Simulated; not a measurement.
# Calculations on C₂H₁₁BOSi₂

Part 1: Relaxation

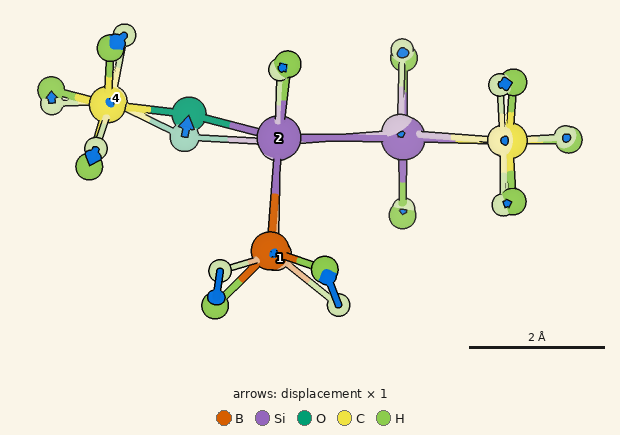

A relaxation of C₂H₁₁BOSi₂. The starting structure is drawn faded, the final one solid; blue arrows show the displacements, at their true length. The two geometries are superimposed by the best rigid fit.

Style: ball-and-stick. Shown from a free direction.

The run was meant to prepare an end point of a later path (torsion) calculation, from a guessed geometry; whether the relaxed structure still is that end point isn't judged here.

Level of theory: RKS PBE/STO-3G.

Input file:
```yaml
crystal:
  periodic: [false, false, false]
  atoms:
    - { symbol: B, position_ang: [-1.5737, -0.7537, 0.9373] }
    - { symbol: Si, position_ang: [-0.048, -0.4584, -0.1764] }
    - { symbol: O, position_ang: [1.0627, -1.7207, 0.1202] }
    - { symbol: C, position_ang: [0.8562, -2.8119, -0.6861] }
    - { symbol: Si, position_ang: [0.8905, 1.4986, 0.3194] }
    - { symbol: C, position_ang: [-0.3421, 2.8893, 0.0229] }
    - { symbol: H, position_ang: [-1.907, 0.1194, 1.7139] }
    - { symbol: H, position_ang: [-2.2312, -1.6723, 0.8032] }
    - { symbol: H, position_ang: [-0.4302, -0.4161, -1.5525] }
    - { symbol: H, position_ang: [0.8902, -2.5689, -1.7381] }
    - { symbol: H, position_ang: [1.4928, -3.6366, -0.4429] }
    - { symbol: H, position_ang: [-0.2169, -3.2095, -0.448] }
    - { symbol: H, position_ang: [1.2239, 1.534, 1.7403] }
    - { symbol: H, position_ang: [2.0536, 1.7267, -0.4817] }
    - { symbol: H, position_ang: [-0.64, 2.8503, -1.0407] }
    - { symbol: H, position_ang: [0.1272, 3.8847, 0.2916] }
    - { symbol: H, position_ang: [-1.227, 2.7444, 0.6576] }
basis:
  gaussian: { orbitals: STO-3G }
hamiltonian:
  xc: pbe
relax:
  f_tol: 0.015
  max_steps: 40
```

Run as
```bash
dft run input.yaml --threads 1 --pin off --max-ram 2048MiB --backend cpu --events-out ev --progress --plain --runs-dir out
```

**Atoms of which element are displaced furthest, and by how much?**

Hydrogen: up to 1.17 Å, against 0.35 Å for oxygen.

**What happened in the run?**

The largest move after the best rigid fit is that of H7, 1.17 Å. By element the largest moves are H 1.17 Å, O 0.35 Å, C 0.13 Å, B 0.12 Å, Si 0.10 Å. Some distances before and after: O3–C4 1.372 → 1.468 Å, Si2–O3 1.707 → 1.760 Å, Si2–Si5 2.226 → 2.277 Å, C4–H12 1.169 → 1.122 Å. Bond angles that change, for instance: B1–Si2–O3 107.7° → 115.3°, O3–C4–H12 106.8° → 113.8°, O3–C4–H11 112.9° → 107.3°. Among other motions, groups turn about B1–Si2 by about 70°, Si2–O3 by about 25°. After 16 geometry steps the energy has fallen by 0.827 eV. Largest force component: 4.4 eV/Å at the start, 0.0063 eV/Å at the end. The run took 2.1 min on 1 thread of Arm Neoverse N1, with other jobs on the host, peak memory 0.16 GiB.

Limits of the set-up: STO-3G is a minimal basis, so the numbers are rough.

Part 2: Relaxation

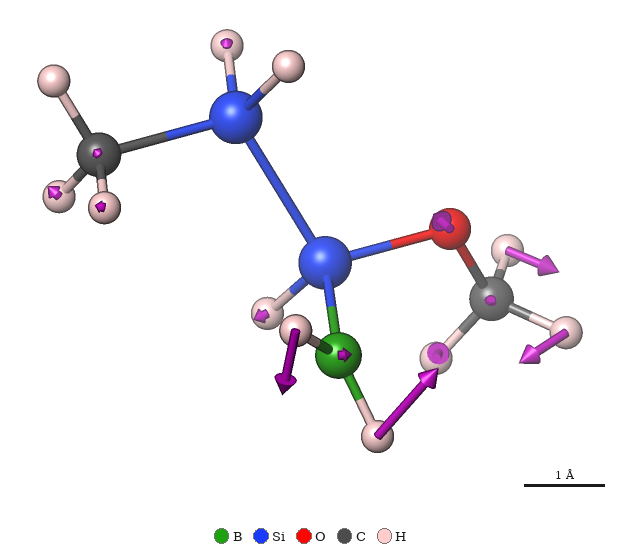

This is a relaxation of C2H11BOSi2. The starting structure is drawn; purple arrows show the displacements, at their true length. The two geometries are superimposed by the best rigid fit.

The picture is a ball-and-stick view, seen from a free direction.

The run was meant to prepare an end point of a later path (torsion) calculation, from a guessed geometry; whether the relaxed structure still is that end point isn't judged here.

These are results of RKS PBE/STO-3G, not measurements. Settings: no spin polarisation; force threshold 0.015 eV/Å; at most 40 steps.

Which element moves most?

Hydrogen: up to 1.26 Å, against 0.50 Å for oxygen.

What happened in the run?

The atom that moves furthest after the best rigid fit is an H atom (1.26 Å). Largest moves by element: H 1.26 Å, O 0.50 Å, B 0.18 Å, C 0.12 Å, Si 0.09 Å. Some distances before and after: C–O 1.372 → 1.468 Å, C–H 1.169 → 1.115 Å, C–H 1.070 → 1.122 Å, O–Si 1.707 → 1.759 Å. Among the angles between lasting bonds that change: B–Si–O 107.7° → 115.4°, H–C–H 112.1° → 106.9°, Si–O–C 112.8° → 108.3°. Among other motions, groups turn about B–Si by about 70°, C–O by about 60°, O–Si by about 25°. Over 15 accepted moves (17 points after the start) the energy falls by 20.5 kcal/mol. Largest force component: 2.9 eV/Å at the start, 0.0047 eV/Å at the end. The line search rejected the trial steps at points 11, 15 of the run, counted from 0. Cost: 2.3 min on 1 thread of Arm Neoverse N1 (shared host), peak memory 0.16 GiB.

Limits of the set-up: STO-3G is a minimal basis, so the numbers are rough.

Part 3: Path

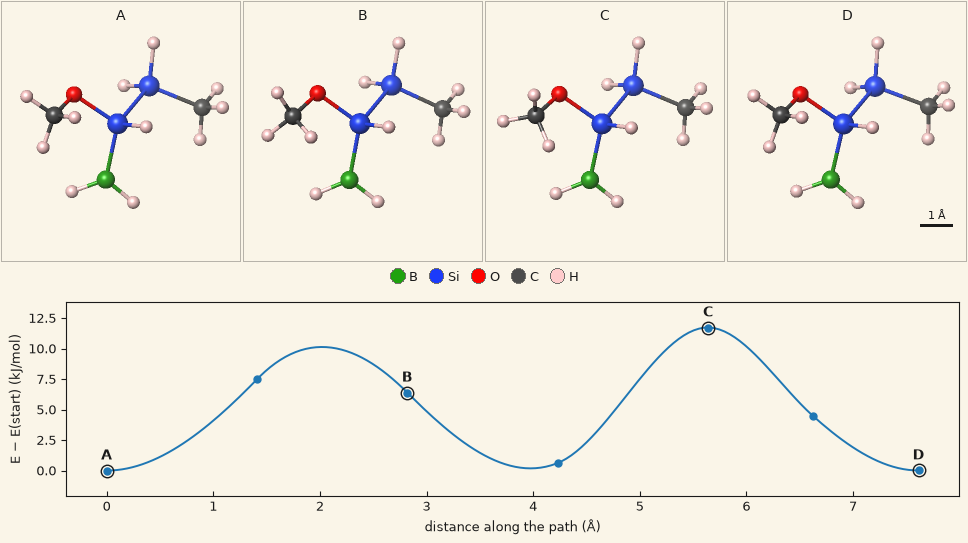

A search for the minimum-energy path of C$_{2}$H$_{11}$BOSi$_{2}$ by the nudged elastic band. Images are numbered from 0 (start) to 6 (end). Frames A to D are images 0, 2, 4, 6. A ball-and-stick model, seen from a free direction.

These are results of RKS PBE/STO-3G, not measurements. Set-up: 5 movable images; climbing image; force threshold 0.05 eV/Å; iteration limit 56; starting path through a guess of the saddle point.

Describe the mechanism and the energy profile.

Answer. The path has more than one stage, and so few images may leave a stage unresolved. No bond forms or breaks between the ends. Among the angles between lasting bonds that change up to the highest image: O–C–H 107.3° → 116.2°, O–C–H 113.7° → 110.0°. The two ends have the same energy, and the highest point, image 4, lies 11.7 kJ/mol above the start. The profile has 2 maxima (images 1, 4) with a dip at image 3 (+0.6 kJ/mol), so the process runs in steps. The band converged in 25 iterations. The largest component of the band force went from 140 to 0.028 eV/Å. The climbing image converged on the top of the path. Its vibrational analysis gives one imaginary mode (226i cm⁻¹), as a transition state must have.

Limits of the set-up: STO-3G is a minimal basis, so the numbers are rough.

The run took 12 min on 1 thread of Arm Neoverse N1, with other jobs on the host, peak memory 0.11 GiB.
